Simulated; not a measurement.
# Layer-resolved density of states of 1T-SrCl₂ bilayer

The density of states of 1T-SrCl₂ bilayer, projected onto the atoms of each layer (PBE-D3(BJ), 12 × 12 k-points in the plane). Symbols along the top name the layers, the dashed line is the valence edge. The brightest or darkest 1 % of values share one colour.

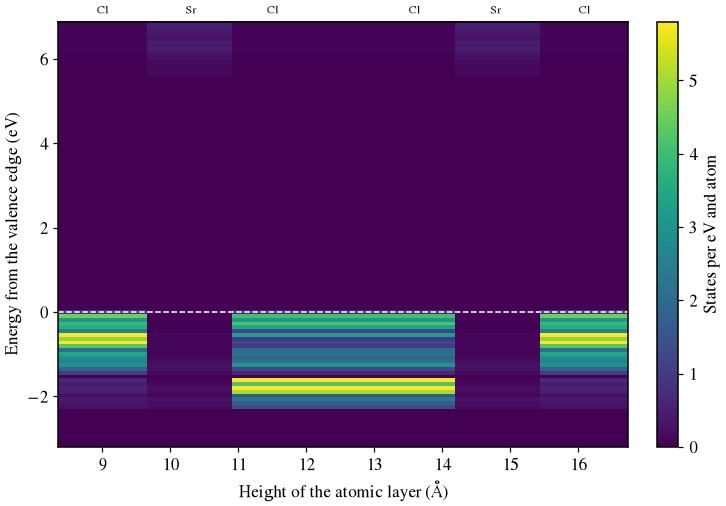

On this mesh of k-points the gap is 5.58 eV, and no layer has states in it. In the top 1 eV of the valence band the Cl layers at 9.0 and 16.1 Å have the most states per atom (4.14 per eV), in the lowest 1 eV of the conduction band the Sr layers at 10.3 and 14.8 Å (0.26). Only some of the empty bands were computed, so the map stops below the last of them and may lack states near its top. Whether such a sheet can be made isn't tested here.

The run (SCF, bands and DOS, PBE-D3(BJ), SrCl2, 6 atoms, k-mesh 12×12×1, cutoff 420 eV) took 22 s on 4 threads of Intel Xeon Platinum 8488C (Sapphire Rapids), shared host.
